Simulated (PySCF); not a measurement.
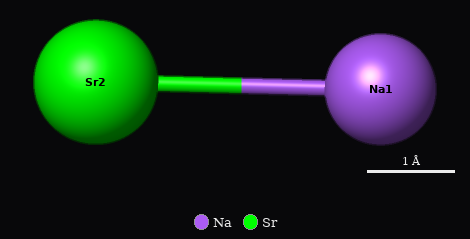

*The structure (ball-and-stick view, seen at an oblique angle; atoms are numbered from 1 in the order of the input). Sticks mark near contacts.*

## Run report: NaSr, single-point calculation

The run: single-point calculation of NaSr, multiplicity 2. Method and program: UKS-b3pw91/lanl2dz, tddft (PySCF 2.14.0).

**Input**
```python
from pyscf import gto, dft, tdscf

mol = gto.M(
    atom='Na 0 0 0; Sr 0 0 3.285',
    basis='lanl2dz',
    ecp={'Na': 'lanl2dz', 'Sr': 'lanl2dz'},
    charge=0,
    spin=1,
    symmetry=True,
    verbose=3,
)
mf = dft.UKS(mol, xc='b3pw91')
mf.kernel()
td = tdscf.TDDFT(mf)
td.nstates = 4
td.kernel()
td.analyze(verbose=3)
mf.dip_moment()
print('orbital energies (hartree):', [e[max(0, n-3):n+3].round(4) for e, n in zip(mf.mo_energy, mol.nelec)])
```

Run on 1 CPU thread, shared host.

Command:
```bash
python input.py
```

**What the program printed**
```
converged SCF energy = -30.6346473418444  <S^2> = 0.76460805  2S+1 = 2.0145551
Excitation energies (eV)
[0.87025104 0.87025104 1.47635947 1.7402899 ]

** Excitation energies and oscillator strengths **
Excited State   1:  E1y      0.87025 eV   1424.69 nm  f=0.0001
Excited State   2:  E1x      0.87025 eV   1424.69 nm  f=0.0001
Excited State   3:   A1      1.47636 eV    839.80 nm  f=0.2083
Excited State   4:  E1y      1.74029 eV    712.43 nm  f=0.0332
Dipole moment(X, Y, Z, Debye):  0.00000,  0.00000, -0.54952
orbital energies (hartree): [array([-0.9036, -0.1727, -0.1112, -0.0501, -0.0501, -0.0324]), array([-0.9035, -0.9021, -0.1612, -0.0573, -0.0415, -0.0415])]
```

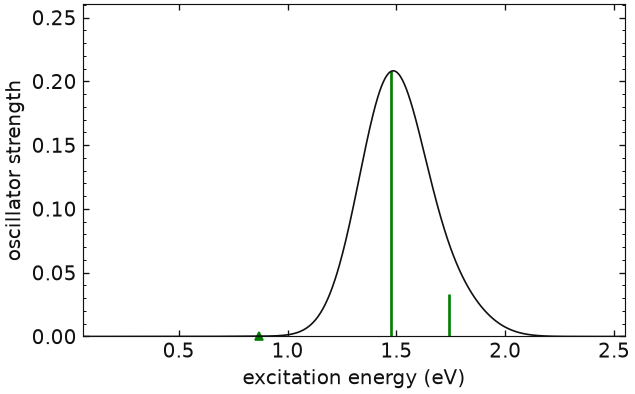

*Computed excitations as sticks (degenerate states added up, dark ones marked on the axis), with a Gaussian envelope of 0.35 eV full width at half maximum, scaled to the tallest.*

Of the 4 states the lowest lies at 0.87 eV (f = 0.000); the strongest line is at 1.48 eV, or 840 nm (f = 0.208).

**Results in brief**

- outcome: converged
- SCF energy: −30.634647 hartree
- ⟨S²⟩: 0.765
- dipole moment: 0.55 D
- wall time: 5.2 s
